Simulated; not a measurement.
# What passes: Pt chain with one Ni atom in line

The transmission of a Pt chain with one Ni atom in line, at zero bias (PBE). The grey steps count the channels that the perfect lead has open at each energy, the most that could pass. Spin–orbit coupling is left out.

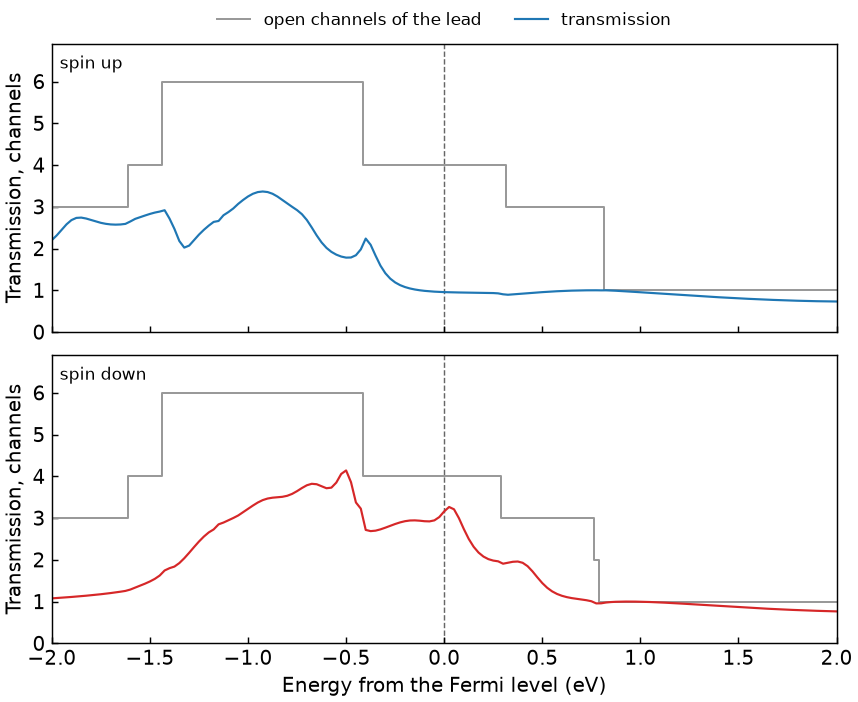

At the Fermi level 0.956 of four spin-up and 3.16 of four spin-down channels get through, together 2.06 G₀ (G₀ = 2e²/h, both spins of one channel) at low temperature; averaged over the energies that count at 300 K it is 2.03 G₀. From 0.8 to 1.2 eV for spin down over 95 % of what the lead offers passes. The leads are straight, evenly spaced chains, which a free chain of such atoms needn't be. Between the leads the chain isn't straight: an atom stands 0.5 Å off the axis.

Unless a measurement is named, the values are calculated.

Run time: 7.5 min on 4 threads of Arm Neoverse V1, shared host (SCF and transmission, PBE, spin-polarised, NiPt16, 17 atoms, k-mesh 1×1×2, cutoff 420 eV).
